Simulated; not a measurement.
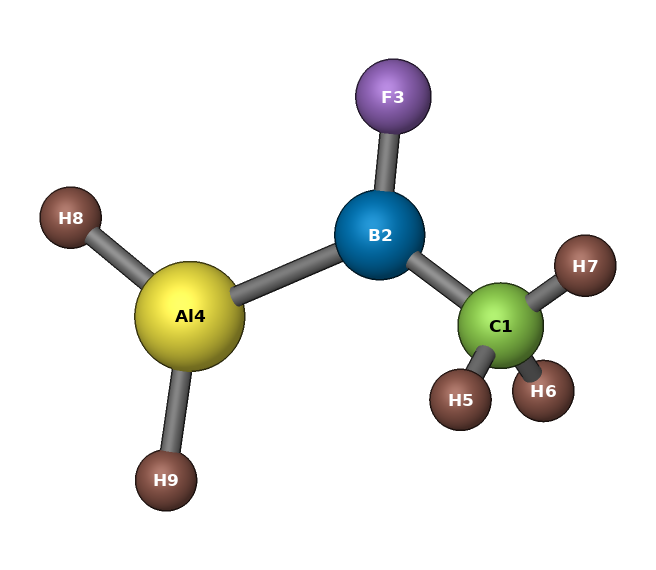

The questions are on Mulliken charges. The computed structure is the end point of a PBE0-D4/def2-TZVP optimisation. No frequency run is at hand to confirm it as a minimum. Method: RKS PBE0-D4/def2-TZVP.

> Which atom carries the highest charge (most positive or least negative)?

Al4 (0.22 e).

> And the lowest?

C1 (−0.41 e).

List the Mulliken charges.

| atom | value (e) |
| --- | --- |
| C1 | −0.41 |
| B2 | 0.18 |
| F3 | −0.22 |
| Al4 | 0.22 |
| H5 | 0.15 |
| H6 | 0.15 |
| H7 | 0.14 |
| H8 | −0.10 |
| H9 | −0.10 |

Mulliken values depend strongly on the basis set and can even reverse the polarity of a bond.

Run time: the PBE0-D4/def2-TZVP run behind this (9 atoms in its input) took 20 s of wall time on 2 threads of Arm Neoverse V2. The host was shared, so the time is rough. The program was a development build.
